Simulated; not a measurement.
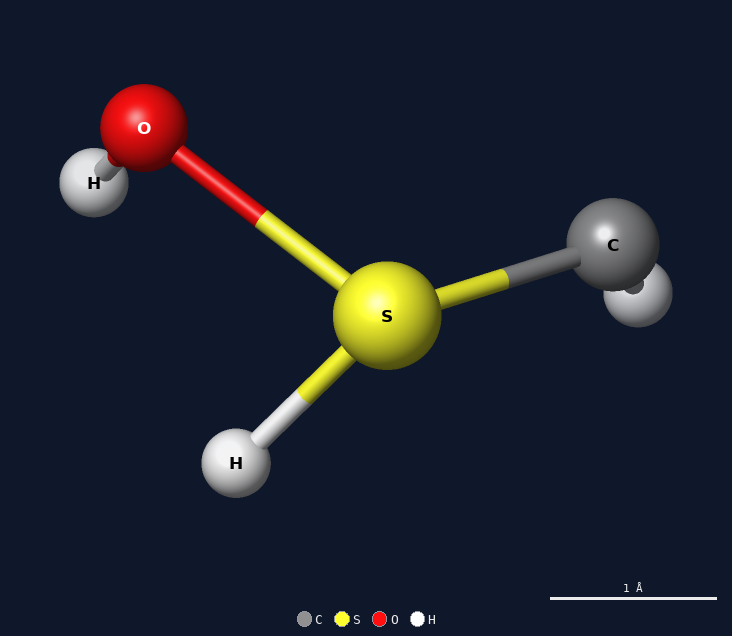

Starting geometry of the run.

The calculation was set up as follows.

```yaml
crystal:
  periodic: [false, false, false]
  atoms:
    - {symbol: C, position_ang: [-0.772999, 0.218775, -0.762656]}
    - {symbol: S, position_ang: [0.756590, -0.356640, -0.604174]}
    - {symbol: O, position_ang: [1.504618, -0.045053, 1.098242]}
    - {symbol: H, position_ang: [-1.630034, -0.349417, -0.394897]}
    - {symbol: H, position_ang: [1.050523, -1.625265, -0.212011]}
    - {symbol: H, position_ang: [1.099541, -0.745065, 1.618591]}
basis:
  gaussian: {orbitals: def2-SVPD}
total_charge: -1
hamiltonian: {xc: pbe, dispersion: d4}
relax: {f_tol: 0.03, max_steps: 250}
```

Command:

```sh
dft run in.yaml --threads 2 --pin off --events-out ev --progress --plain --max-ram 4352MiB
```

Result (its end):

```
mean field -13952.15540400 eV, -512.7322539865 hartree, gradient 9.3e-6 eV, S^2 0.000000; 1 other end points of the search recorded, 0 dependent functions left out
the calculation of the forces begins
reference -13952.15544938 eV, -512.7322556542 hartree; 17, 17 occupied and 77, 77 virtual orbitals, 816 factors
Total energy: -13952.25731990 eV, -512.7359993266 hartree
Atom 0 at    -0.974005     0.196257    -0.762785 Å, force    -0.009166    -0.010004    -0.000213 eV/Å
Atom 1 at     0.615174    -0.145090    -0.516389 Å, force     0.000649    -0.013254    -0.001434 eV/Å
Atom 2 at     1.509375    -0.787417     1.466945 Å, force     0.002872     0.011936     0.006039 eV/Å
Atom 3 at    -1.605494    -0.728033    -0.727962 Å, force     0.011399     0.011240    -0.000207 eV/Å
Atom 4 at     0.887506    -1.524795    -0.613160 Å, force    -0.004276     0.011260    -0.000309 eV/Å
Atom 5 at     1.575683     0.086413     1.896446 Å, force    -0.001477    -0.011179    -0.003876 eV/Å
Dipole moment:     0.126101    -0.115182    -0.344594 e Å
```

Timing: the run behind this (6 atoms in its input) took 32 s of wall time on 2 threads of Arm Neoverse V2. The host was shared, so the time is rough. The program was a development build.
